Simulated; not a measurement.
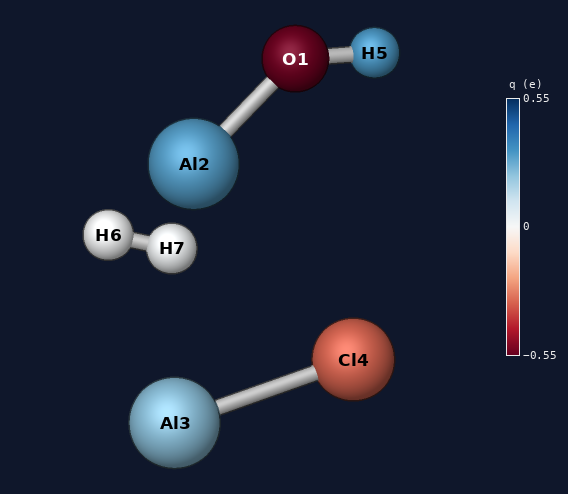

Atoms are coloured by their Mulliken charges. The computed structure is the end point of a PBE0-D4/def2-TZVP optimisation. No frequency run is at hand to confirm it as a minimum. Method: RKS PBE0-D4/def2-TZVP.

Give the Mulliken charges atom by atom.

```csv
atom,value (e)
O1,−0.54
Al2,0.30
Al3,0.22
Cl4,−0.32
H5,0.32
H6,0.01
H7,0.01
```

Mulliken values depend strongly on the basis set and can even reverse the polarity of a bond.

Run time: the PBE0-D4/def2-TZVP run behind this (7 atoms in its input) took 2.2 min (wall time) on 2 threads of Arm Neoverse V2. The host was shared with other jobs. The program was a development build.
